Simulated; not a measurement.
**Molecular dynamics, with input and output: CH5FGeO (part 1 of 2)**

- system: CH5FGeO
- method: RKS B3LYP-D4/def2-SVP

One setting was made poor on purpose. It belongs to a series of runs on one base structure; here: dynamics from the start. Figures and captions count atoms from 1; the log counts them from 0 in places.

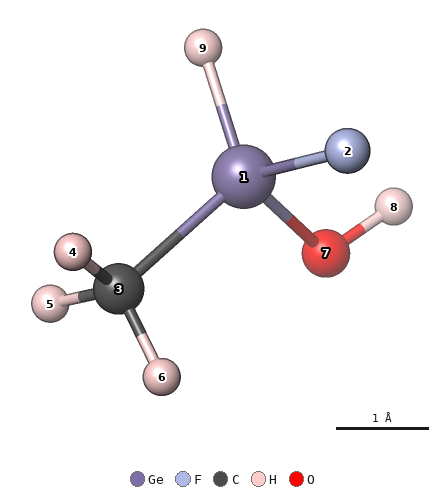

Figure 1. The starting structure (ball-and-stick view, seen at a tilt; atoms are numbered from 1 in the order of the input). Sticks mark near contacts.

**The input**
```yaml
crystal:
  periodic: [false, false, false]
  atoms:
    - { symbol: Ge, position_ang: [-0.012069, -0.111637, -0.170288] }
    - { symbol: F, position_ang: [-0.122315, -0.25452, 1.574353] }
    - { symbol: C, position_ang: [1.854701, 0.008164, -0.66691] }
    - { symbol: H, position_ang: [2.405959, -0.867767, -0.294251] }
    - { symbol: H, position_ang: [1.951562, 0.057877, -1.761896] }
    - { symbol: H, position_ang: [2.283223, 0.920915, -0.227274] }
    - { symbol: O, position_ang: [-0.757888, 1.440524, -0.603393] }
    - { symbol: H, position_ang: [-1.69027, 1.503796, -0.356576] }
    - { symbol: H, position_ang: [-0.826803, -1.304252, -0.712064] }
basis:
  gaussian: { orbitals: def2-SVP }
hamiltonian:
  xc: b3lyp
  dispersion: d4
md:
  timestep: 3.0
  n_steps: 40
  ensemble: nve
  temperature: 3000.0
  initial_velocities: maxwell_boltzmann
  seed: 245336
```

Machine: 2 threads of Arm Neoverse V1, 24 GiB of memory available, shared host.

Launched with:
```bash
dft run input.yaml --threads 2 --pin off --max-ram 3072MiB --backend cpu --events-out ev --progress --plain --runs-dir out
```

**The program's output**
```
Engine: dft, aarch64-unknown-linux-gnu
Functional definition: B3LYP
  parameter a0 = 0.2
  parameter ax = 0.72
  parameter ac = 0.81
  exchange = (1 - a0 - ax)*slater_x + ax*b88_x + a0*exact_x
  correlation = (1 - ac)*vwn_rpa_c + ac*lyp_c
1049 factors; integrals over basis functions are off by at most 6.3e-4 eV
mean field evaluation 1: about -62382.1704 eV, gradient 7.3e1 eV
mean field evaluation 2: about -62365.5430 eV, gradient 1.2e2 eV
mean field evaluation 4: about -62392.0674 eV, gradient 5.6e0 eV
mean field evaluation 8: about -62392.1386 eV, gradient 9.6e-2 eV
mean field -62392.13860243 eV, -2292.8688027287 hartree, gradient 2.6e-5 eV, S^2 0.000000; 0 other end points of the search recorded, 0 dependent functions left out
the calculation of the forces begins
reference -62392.13883113 eV, -2292.8688111335 hartree; 30, 30 occupied and 69, 69 virtual orbitals, 1049 factors
md step     0: t =     0.00 fs  T =  3000.0 K  F+E_penalty+E_count = -62392.37179488 eV  E_kin = 2.714460 eV  conserved = -62389.65733490 eV  (25 SCF iters)
these checks for a lower state are left out or cut short: starts, cluster_reference, orbital_swaps, neighbouring_geometries, increment
1049 factors; integrals over basis functions are off by at most 4.6e-4 eV
mean field evaluation 16: about -62388.1819 eV, gradient 2.0e1 eV
mean field -62389.04230111 eV, -2292.7550157541 hartree, gradient 8.5e-5 eV, S^2 0.000000; 0 other end points of the search recorded, 0 dependent functions left out
[... from here on the field's lines of each further geometry are left out, up to the last ...]
md step     1: t =     3.00 fs  T =  5275.0 K  F+E_penalty+E_count = -62389.27611604 eV  E_kin = 4.772939 eV  conserved = -62384.50317700 eV  (32 SCF iters, 15 dispersion substeps)
md step     2: t =     6.00 fs  T = 14029.9 K  F+E_penalty+E_count = -62381.75083399 eV  E_kin = 12.694574 eV  conserved = -62369.05625988 eV  (42 SCF iters, 17 dispersion substeps)
md step     3: t =     9.00 fs  T =  8601.9 K  F+E_penalty+E_count = -62376.81144004 eV  E_kin = 7.783184 eV  conserved = -62369.02825595 eV  (58 SCF iters, 25 dispersion substeps)
md step     4: t =    12.00 fs  T =  8341.5 K  F+E_penalty+E_count = -62376.97696592 eV  E_kin = 7.547564 eV  conserved = -62369.42940229 eV  (62 SCF iters, 25 dispersion substeps)
md step     5: t =    15.00 fs  T = 55583.6 K  F+E_penalty+E_count = -62367.35153603 eV  E_kin = 50.293130 eV  conserved = -62317.05840631 eV  (56 SCF iters, 25 dispersion substeps)
md step     6: t =    18.00 fs  T = 239205.5 K  F+E_penalty+E_count = -62371.07578195 eV  E_kin = 216.437891 eV  conserved = -62154.63789126 eV  (154 SCF iters, 55 dispersion substeps)
md step     7: t =    21.00 fs  T = 238375.3 K  F+E_penalty+E_count = -62369.06214599 eV  E_kin = 215.686755 eV  conserved = -62153.37539106 eV  (776 SCF iters, 117 dispersion substeps)
md step     8: t =    24.00 fs  T = 237464.2 K  F+E_penalty+E_count = -62368.33930108 eV  E_kin = 214.862353 eV  conserved = -62153.47694843 eV  (203 SCF iters, 117 dispersion substeps)
md step     9: t =    27.00 fs  T = 237606.5 K  F+E_penalty+E_count = -62368.51108091 eV  E_kin = 214.991082 eV  conserved = -62153.51999934 eV  (136 SCF iters, 117 dispersion substeps)
md step    10: t =    30.00 fs  T = 238066.9 K  F+E_penalty+E_count = -62368.93355228 eV  E_kin = 215.407652 eV  conserved = -62153.52484257 eV  (202 SCF iters, 117 dispersion substeps)
md step    11: t =    33.00 fs  T = 238386.9 K  F+E_penalty+E_count = -62369.23649634 eV  E_kin = 215.697222 eV  conserved = -62153.53807627 eV  (354 SCF iters, 117 dispersion substeps)
md step    12: t =    36.00 fs  T = 253038.9 K  F+E_penalty+E_count = -62362.68038333 eV  E_kin = 228.954688 eV  conserved = -62133.72449778 eV  (251 SCF iters, 117 dispersion substeps)
md step    13: t =    39.00 fs  T = 328233.0 K  F+E_penalty+E_count = -62366.20311140 eV  E_kin = 296.991806 eV  conserved = -62069.21010813 eV  (199 SCF iters, 113 dispersion substeps)
md step    14: t =    42.00 fs  T = 332393.1 K  F+E_penalty+E_count = -62363.60943701 eV  E_kin = 300.755940 eV  conserved = -62062.85229965 eV  (237 SCF iters, 99 dispersion substeps)
md step    15: t =    45.00 fs  T = 332179.1 K  F+E_penalty+E_count = -62363.45762048 eV  E_kin = 300.562290 eV  conserved = -62062.89413247 eV  (184 SCF iters, 99 dispersion substeps)
md step    16: t =    48.00 fs  T = 332076.0 K  F+E_penalty+E_count = -62363.36827072 eV  E_kin = 300.469007 eV  conserved = -62062.89806620 eV  (217 SCF iters, 99 dispersion substeps)
md step    17: t =    51.00 fs  T = 332099.8 K  F+E_penalty+E_count = -62363.37869868 eV  E_kin = 300.490540 eV  conserved = -62062.88696089 eV  (253 SCF iters, 99 dispersion substeps)
md step    18: t =    54.00 fs  T = 332263.2 K  F+E_penalty+E_count = -62363.54398774 eV  E_kin = 300.638393 eV  conserved = -62062.90439677 eV  (140 SCF iters, 99 dispersion substeps)
md step    19: t =    57.00 fs  T = 332335.9 K  F+E_penalty+E_count = -62363.58960843 eV  E_kin = 300.704136 eV  conserved = -62062.88427470 eV  (679 SCF iters, 99 dispersion substeps)
md step    20: t =    60.00 fs  T = 332522.2 K  F+E_penalty+E_count = -62363.77274729 eV  E_kin = 300.872723 eV  conserved = -62062.89882642 eV  (229 SCF iters, 99 dispersion substeps)
md step    21: t =    63.00 fs  T = 332625.9 K  F+E_penalty+E_count = -62363.87306064 eV  E_kin = 300.966576 eV  conserved = -62062.90528676 eV  (248 SCF iters, 99 dispersion substeps)
md step    22: t =    66.00 fs  T = 332643.1 K  F+E_penalty+E_count = -62363.87636481 eV  E_kin = 300.982108 eV  conserved = -62062.89305874 eV  (291 SCF iters, 99 dispersion substeps)
md step    23: t =    69.00 fs  T = 332612.9 K  F+E_penalty+E_count = -62363.85575809 eV  E_kin = 300.954814 eV  conserved = -62062.89974602 eV  (173 SCF iters, 99 dispersion substeps)
md step    24: t =    72.00 fs  T = 332477.9 K  F+E_penalty+E_count = -62363.71318681 eV  E_kin = 300.832683 eV  conserved = -62062.87930595 eV  (579 SCF iters, 99 dispersion substeps)
md step    25: t =    75.00 fs  T = 332467.5 K  F+E_penalty+E_count = -62363.72439908 eV  E_kin = 300.823276 eV  conserved = -62062.89992522 eV  (324 SCF iters, 99 dispersion substeps)
md step    26: t =    78.00 fs  T = 332337.8 K  F+E_penalty+E_count = -62363.60588746 eV  E_kin = 300.705877 eV  conserved = -62062.89881244 eV  (268 SCF iters, 99 dispersion substeps)
md step    27: t =    81.00 fs  T = 332196.3 K  F+E_penalty+E_count = -62363.47040460 eV  E_kin = 300.577873 eV  conserved = -62062.89133406 eV  (556 SCF iters, 99 dispersion substeps)
md step    28: t =    84.00 fs  T = 332106.5 K  F+E_penalty+E_count = -62363.39557723 eV  E_kin = 300.496581 eV  conserved = -62062.89779882 eV  (489 SCF iters, 99 dispersion substeps)
md step    29: t =    87.00 fs  T = 331951.1 K  F+E_penalty+E_count = -62363.23257002 eV  E_kin = 300.356002 eV  conserved = -62062.87537054 eV  (398 SCF iters, 99 dispersion substeps)
md step    30: t =    90.00 fs  T = 332023.9 K  F+E_penalty+E_count = -62363.30625527 eV  E_kin = 300.421881 eV  conserved = -62062.88317706 eV  (663 SCF iters, 99 dispersion substeps)
md step    31: t =    93.00 fs  T = 332244.1 K  F+E_penalty+E_count = -62363.51186398 eV  E_kin = 300.621079 eV  conserved = -62062.88958769 eV  (344 SCF iters, 99 dispersion substeps)
md step    32: t =    96.00 fs  T = 332517.5 K  F+E_penalty+E_count = -62363.76020258 eV  E_kin = 300.868458 eV  conserved = -62062.89054664 eV  (488 SCF iters, 99 dispersion substeps)
md step    33: t =    99.00 fs  T = 332668.8 K  F+E_penalty+E_count = -62363.92177936 eV  E_kin = 301.005392 eV  conserved = -62062.91518919 eV  (460 SCF iters, 81 dispersion substeps)
md step    34: t =   102.00 fs  T = 332566.1 K  F+E_penalty+E_count = -62363.80451086 eV  E_kin = 300.912444 eV  conserved = -62062.89086951 eV  (531 SCF iters, 81 dispersion substeps)
md step    35: t =   105.00 fs  T = 332547.6 K  F+E_penalty+E_count = -62363.78202505 eV  E_kin = 300.895730 eV  conserved = -62062.88509733 eV  (555 SCF iters, 81 dispersion substeps)
md step    36: t =   108.00 fs  T = 332690.9 K  F+E_penalty+E_count = -62363.93317433 eV  E_kin = 301.025404 eV  conserved = -62062.90657312 eV  (584 SCF iters, 81 dispersion substeps)
md step    37: t =   111.00 fs  T = 332716.7 K  F+E_penalty+E_count = -62363.93836369 eV  E_kin = 301.048736 eV  conserved = -62062.88843037 eV  (542 SCF iters, 81 dispersion substeps)
md step    38: t =   114.00 fs  T = 332566.8 K  F+E_penalty+E_count = -62363.81813005 eV  E_kin = 300.913103 eV  conserved = -62062.90382970 eV  (427 SCF iters, 81 dispersion substeps)
md step    39: t =   117.00 fs  T = 332287.2 K  F+E_penalty+E_count = -62363.55069929 eV  E_kin = 300.660093 eV  conserved = -62062.88940829 eV  (426 SCF iters, 81 dispersion substeps)
the calculation of the forces begins
reference -62363.26269232 eV, -2291.8076326049 hartree; 30, 30 occupied and 69, 69 virtual orbitals, 1028 factors
1028 factors; integrals over basis functions are off by at most 5.6e-4 eV
mean field evaluation 1440: about -62363.2574 eV, gradient 2.8e-1 eV
mean field evaluation 1472: about -62358.8606 eV, gradient 2.7e1 eV
mean field evaluation 1504: about -62363.2618 eV, gradient 4.2e-5 eV
mean field evaluation 1536: about -62363.2618 eV, gradient 3.0e-5 eV
mean field evaluation 1568: about -62363.2585 eV, gradient 2.6e-1 eV
mean field evaluation 1600: about -62363.2618 eV, gradient 6.6e-3 eV
mean field evaluation 1632: about -62363.2618 eV, gradient 5.8e-5 eV
mean field evaluation 1664: about -62363.2613 eV, gradient 7.6e-3 eV
mean field -62363.26180506 eV, -2291.8075999990 hartree, gradient 1.3e-10 eV, S^2 0.000000; 10 other end points of the search recorded, 0 dependent functions left out
the calculation of the forces begins
reference -62363.26269232 eV, -2291.8076326049 hartree; 30, 30 occupied and 69, 69 virtual orbitals, 1028 factors
md step    40: t =   120.00 fs  T = 332080.5 K  F+E_penalty+E_count = -62363.35311943 eV  E_kin = 300.473090 eV  conserved = -62062.87883145 eV  (1545 SCF iters, 81 dispersion substeps)
```

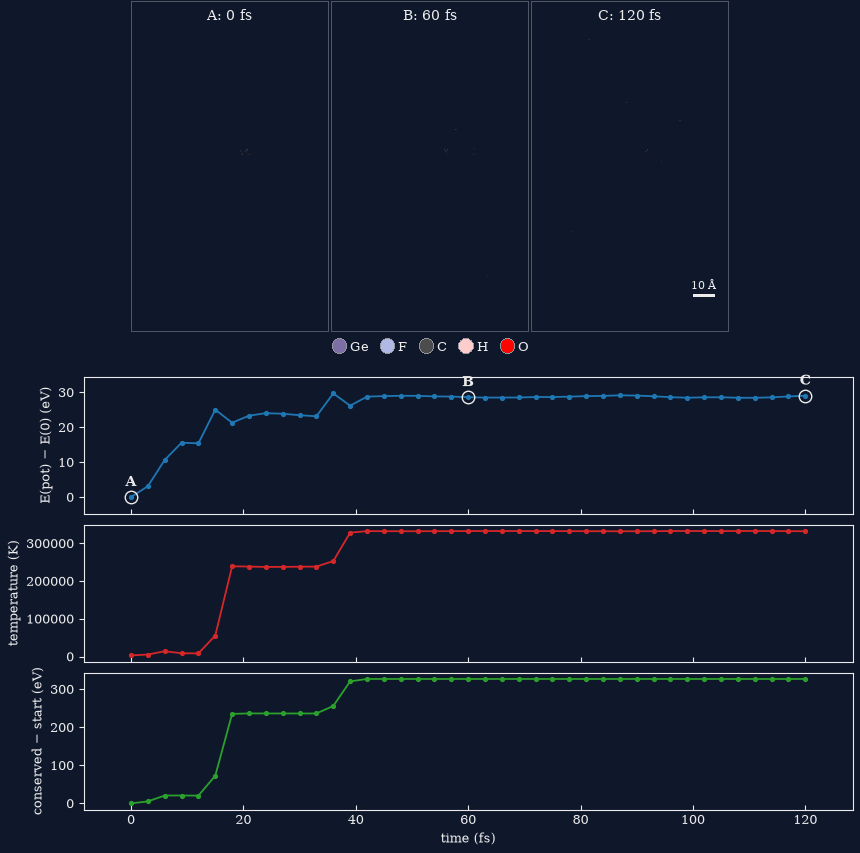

Figure 2. Frames of the molecular dynamics (ball-and-stick, seen at a tilt) above the curves, on which the letters mark them. The trajectory kept here has 41 frames over 120 fs. The temperature starts at 3000 K, ranges from 3000 to 332717 K and averages 332421 K over the second half. The potential energy ends 29.019 eV above its first value. The conserved quantity stays within 330 eV. After an unweighted best fit of the last frame on the first, the root-mean-square displacement is 69.41 Å, and H5 has moved furthest (174.68 Å).

```
Total energy: -62363.35400668 eV, -2291.8109883461 hartree
Atom 0 at    -0.325148    -0.143596    -0.056538 Å, force     3.029415     0.058027     1.041395 eV/Å
Atom 1 at    -0.685145    -0.609400     1.661057 Å, force    -0.085944     0.466297    -1.779403 eV/Å
Atom 2 at     3.925367   -15.451714    13.619165 Å, force    -0.000010     0.000175    -0.000109 eV/Å
Atom 3 at   -39.098578    79.291938   -35.914769 Å, force     0.000042     0.000011    -0.000042 eV/Å
Atom 4 at    45.825670   120.337801  -158.819689 Å, force    -0.000034    -0.000014     0.000048 eV/Å
Atom 5 at     3.813838    22.203215    10.734957 Å, force    -0.001415    -0.000666    -0.000302 eV/Å
Atom 6 at     0.826403    -1.108883    -0.880541 Å, force    -2.232980     1.274597     0.909000 eV/Å
Atom 7 at   -22.917234    10.595634     4.995196 Å, force     0.001451     0.000577     0.000303 eV/Å
Atom 8 at    -0.152849     1.552545    -0.007346 Å, force    -0.710526    -1.799004    -0.170890 eV/Å
Dipole moment:     0.077530    -4.165089     3.516835 e Å
```

**Trajectory as extended XYZ (Å, eV, eV/Å), 22 of the 41 frames kept, from step=0 to step=40**
```
9
Properties=species:S:1:pos:R:3:forces:R:3 step=0 time_fs=0.0 energy=-62392.37179 temperature=3000.0
Ge   -0.0121   -0.1116   -0.1703    0.0003   0.0107   0.0036
F    -0.1223   -0.2545    1.5744   -0.0002   0.0000  -0.0036
C     1.8547    0.0082   -0.6669    0.0074   0.0012   0.0015
H     2.4060   -0.8678   -0.2943   -0.0066   0.0114  -0.0061
H     1.9516    0.0579   -1.7619    0.0012  -0.0014   0.0110
H     2.2832    0.9209   -0.2273   -0.0041  -0.0111  -0.0072
O    -0.7579    1.4405   -0.6034   -0.0025  -0.0122   0.0056
H    -1.6903    1.5038   -0.3566    0.0053   0.0025  -0.0028
H    -0.8268   -1.3043   -0.7121   -0.0006  -0.0011  -0.0020
9
Properties=species:S:1:pos:R:3:forces:R:3 step=2 time_fs=6.0 energy=-62381.75083 temperature=14029.9
Ge   -0.0485   -0.1534   -0.1957    1.6723   0.7105   2.6662
F    -0.1161   -0.2260    1.7000   -0.0467  -0.1428  -2.8127
C     1.9245    0.0114   -0.6933   -5.2927   8.3089  -4.4735
H     2.5255   -0.7205   -0.4246    3.8149  -3.6420   1.5511
H     1.9455    0.4253   -2.1292    0.2296  -1.4433   4.6309
H     2.1605    1.8368    0.1772   -0.1136  -3.2801  -1.4359
O    -0.6171    1.4806   -0.6203   -3.1061   0.7247   0.5346
H    -2.4490    2.0339   -0.1782    3.2989  -1.3198  -0.7236
H    -0.6193   -1.4650   -0.7525   -0.4565   0.0839   0.0627
9
Properties=species:S:1:pos:R:3:forces:R:3 step=4 time_fs=12.0 energy=-62376.97697 temperature=8341.5
Ge   -0.0774   -0.1901   -0.2092    0.8576   1.8335   2.6515
F    -0.1104   -0.2002    1.7765    0.0801  -0.4656  -3.5998
C     1.9014    0.0208   -0.7946    2.0159  -2.2239  -1.7529
H     2.9863   -0.7512   -0.4186   -3.2386   2.9645  -0.8342
H     2.0145    0.4665   -1.9346   -0.0485  -0.7845   3.0261
H     2.3078    3.1495    0.8593   -0.1278  -0.5085  -0.2930
O    -0.4409    1.5040   -0.6468   -0.0611  -1.8542   0.3358
H    -3.7005    2.5455    0.1415    0.3659  -0.1501  -0.0971
H    -0.5873   -1.6324   -0.7911    0.1566   1.1887   0.5635
```

The B3LYP-D4/def2-SVP dynamics run behind this (9 atoms in its input) took 9.5 min of wall time on 2 threads of Arm Neoverse V1. The machine was shared, so the time is rough. The program was a development build.
